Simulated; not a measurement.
# SnH6S (built from SMILES [H][H].[SH][SnH3]): search for a transition state

Aim: find the saddle point of a four-centre ligand exchange that is to form Sn1–H7, S2–H6 and break Sn1–S2, H6–H7, prove it by its vibrations, and relax downhill on both sides to see what it joins.

The runs use an electronic-structure code, Gaussian basis; PBE0-D4, def2-SVP first, then def2-TZVP.

129 further runs of the same task are left out: 1 that didn't finish, 128 set aside as unsound or not needed.

## 1. Where the work starts

The guess: 8 atoms, charge 0, spin multiplicity 1.

Atoms are counted from 1 here; the program's logs count them from 0.

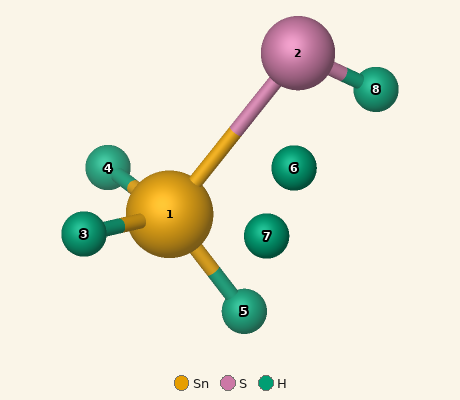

The starting geometry (tin amber, sulfur pink, hydrogen teal); atoms are numbered from 1 in the order of the file.

As a file:

| atom | x (Å) | y (Å) | z (Å) |
| --- | --- | --- | --- |
| Sn1 | -0.9153 | -0.3637 | -0.2507 |
| S2 | 1.4293 | -0.2156 | 1.3603 |
| H3 | -0.6171 | -1.4216 | -1.5327 |
| H4 | -2.1020 | -1.0768 | 0.8064 |
| H5 | -1.3984 | 1.2272 | -0.5943 |
| H6 | 1.4698 | 0.3347 | -0.3536 |
| H7 | 0.9537 | 0.4849 | -1.1684 |
| H8 | 1.1800 | 1.0310 | 1.7331 |

Distances that are to change: Sn1–H7 2.25 Å, S2–H6 1.80 Å, Sn1–S2 2.85 Å, H6–H7 0.98 Å.

## 2. Constrained relaxation of the guess

hold/in.yaml

```yaml
crystal:
  periodic: [false, false, false]
  atoms:
    - {symbol: Sn, position_ang: [-0.915300, -0.363700, -0.250700]}
    - {symbol: S, position_ang: [1.429300, -0.215600, 1.360300]}
    - {symbol: H, position_ang: [-0.617100, -1.421600, -1.532700]}
    - {symbol: H, position_ang: [-2.102000, -1.076800, 0.806400]}
    - {symbol: H, position_ang: [-1.398400, 1.227200, -0.594300]}
    - {symbol: H, position_ang: [1.469800, 0.334700, -0.353600]}
    - {symbol: H, position_ang: [0.953700, 0.484900, -1.168400]}
    - {symbol: H, position_ang: [1.180000, 1.031000, 1.733100]}
basis:
  gaussian: {orbitals: def2-SVP}
hamiltonian: {xc: pbe0, dispersion: d4}
relax: {f_tol: 0.08, max_steps: 120, escape_saddle: false, constraints: [{distance: [0, 6]}, {distance: [1, 5]}, {distance: [0, 1]}, {distance: [5, 6]}]}
```

The run is started by

```
$ dft run in.yaml --threads 2 --pin off --events-out ev --progress --plain --max-ram 4352MiB
```

After this run come: A starting Hessian; Saddle search in the small basis; Saddle search in triple zeta; Vibrations at the point found; Relaxing after a step of 0.30 Å one way along the mode; Relaxing after a step of 0.30 Å the other way along the mode.

**Question.** What will these runs give? Wanted: imaginary mode; barrier from the start side; barrier from the end side; energy of the step; pairs that change; zero-point energy at the saddle.

The runs gave:

```
                       quantity                                                     value
                 imaginary mode                                                1345i cm⁻¹
    barrier from the start side                                                  2.043 eV
      barrier from the end side                                                  1.682 eV
             energy of the step                                                 +0.361 eV
              pairs that change  Sn1–H7 formed, S2–H6 formed, Sn1–S2 broken, H6–H7 broken
zero-point energy at the saddle                                                  1.117 eV
```

The point has a single imaginary mode (1345i cm⁻¹), as a transition state must. The two relaxations end on the structures that were planned. At PBE0-D4/def2-TZVP the electronic barrier is 2.043 eV, about 80 kT at 298 K, and the step runs 0.361 eV uphill. With so stiff a mode tunnelling counts: Wigner's rough correction is a factor of 2.8 at 298 K. The ends are the nearest minima, not always the lowest complexes.

Run times: 136 of the runs behind this (inputs of 2 to 8 atoms) took 0.1 to 59 s of wall time each (median 1.8 s), on 2 threads (processor not recorded). Among them: PBE0-D4/def2-TZVP relaxation (4 runs, 2 to 6 atoms), 0.15 to 5.5 s each; PBE0-D4/def2-SVP (2 runs, 8 atoms), 7 to 47 s each; PBE0-D4/def2-TZVP (2 runs, 8 atoms), 30 to 31 s each; PBE0-D4/def2-TZVP vibrational analysis (7 runs, 2 to 8 atoms), 0.2 to 59 s each. Each time covers all that its run computed. The program was a development build.
